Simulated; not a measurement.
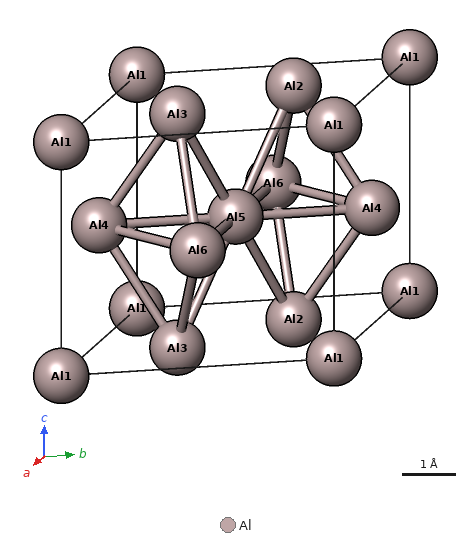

Fig. 1: The input geometry (ball-and-stick view of the cell of the calculation, seen slightly off an axis; atoms are numbered from 1 in the order of the input).

# Al: single-point calculation

- system: Al (P6/mmm, 6 atoms in the cell)
- method: DFT, PBE, paw_fr, spin-orbit coupling

The structure was made by a generator, so it may or may not be a known phase.

## The input
```yaml
crystal:
  lattice:
    - [5.3244125804, 0.0, 0.0]
    - [-2.6622062902, 4.6110765549, 0.0]
    - [0.0, 0.0, 4.5621274357]
  atoms:
    - { symbol: Al, position: [0.0, 0.0, 0.0] }
    - { symbol: Al, position: [0.3333333333, 0.6666666667, 0.0] }
    - { symbol: Al, position: [0.6666666667, 0.3333333333, 0.0] }
    - { symbol: Al, position: [0.5, 0.0, 0.5] }
    - { symbol: Al, position: [0.5, 0.5, 0.5] }
    - { symbol: Al, position: [0.0, 0.5, 0.5] }
  symmetry: { detect: false }
basis:
  ecutwfc: "44.1 Ry"
kpoints:
  mp_grid: { grid: [12, 12, 8] }
hamiltonian:
  xc: pbe
  pseudopotentials: { kind: paw_fr }
scf:
  occupations: { method: gaussian, width: 0.1 }
output:
  forces: true
  eigenvalues: true
  stress: true
magnetization:
  noncollinear: true
  spin_orbit: true
```

Run on 1 thread of Arm Neoverse V1, 24 GiB of memory available, shared host.

Launched with:
```bash
dft run input.yaml --threads 1 --pin off --max-ram 2560MiB --backend cpu --events-out ev --progress --plain --runs-dir out
```

## Log
```
Engine: dft, aarch64-unknown-linux-gnu
Pseudopotentials: kind: paw_fr
Pseudopotential: Al, paw_fr, valence charge 3, recommended cutoff 420 eV (normal), Al.paw#standard-fr
Functional definition: PBE
  parameter kappa = 0.804
  parameter beta = 0.06672455060314922
  exchange = pbe_x(kappa = kappa, mu = beta*pi^2/3)
  correlation = pbe_c(beta = beta)
non-collinear run that drives no moment, with spin-orbit: no starting moment large enough to seed its density (crystal.atoms[].spin), no starting occupations that ask for one, no magnetisation constraint and no magnetic field, so the semilocal B_xc is pinned to zero
name one with --spill-dir DIR, on a local disk that has 2.41 GiB free on top of a fifth of its size, which is kept free (a 1 TiB disk: 207.21 GiB free)
with nothing else changed it takes a maximum of at least 4.43 GiB, with nothing to spare, and 4.87 GiB leaves up to a tenth: --max-ram 4.87GiB where that set the maximum, else more of the term that did, and with no share typed, where 4.87 GiB is over 0.88 of the host's memory or its container's limit, a share of 0.88 or more that holds the maximum too (--max-ram-frac F), where one does; The budget is ten elevenths of this run's memory maximum, which was set by `override`, `--max-ram`. Only more of that lifts it, as far as the next of its terms, where there is one: `probe`, the memory found free on the host or within its container's limit (plus what this process already holds); `hard-limit-fraction`, `--max-ram-frac`'s share of the host's memory or its container's limit, at most the whole. Or run on fewer --threads (every phase holds memory for each worker), or reduce the deck (k-points, bands, cutoff, basis.xc_grid; a resume cannot: its deck is fixed); --dry-run prints the memory plan (there is none under scf.eigensolver.kind: dense, nor of a phonons: deck that is refused for the q-mesh of its integrals; under relax.cell it leaves out what runs after the relaxation; the manual's page Python interface lists what else it leaves out, under The engine at run.memory_plan())
```

## What the run reported

```tsv
quantity	value
outcome	refused by the program
space group (tolerance 0.01 Å)	P6/mmm (191)
```

## Diagnosis

Settings chosen away from the usual ones: hamiltonian.pseudopotentials set to {"kind": "paw_fr"}; magnetization set to {"noncollinear": true, "spin_orbit": true}; crystal.symmetry set to {"detect": false}; basis.ecutwfc set to 44.1 Ry (from 420). The program refused the input: “memory limit exceeded: the `cold-start seed` phase needs 4.42 GiB against the run's memory maximum of 2.50 GiB; largest carriers: wavefunctions 3.85 GiB, unmodelled-tail allowance 0.28 GiB, plane-wave basis 0.26 GiB, ion tables 0.03 GiB, density 0.00 GiB …”

Cost: the run behind this (6 atoms in its input) lasted 1.3 s of wall time on one thread of Arm Neoverse V1. The machine was shared, and the program was a development build.
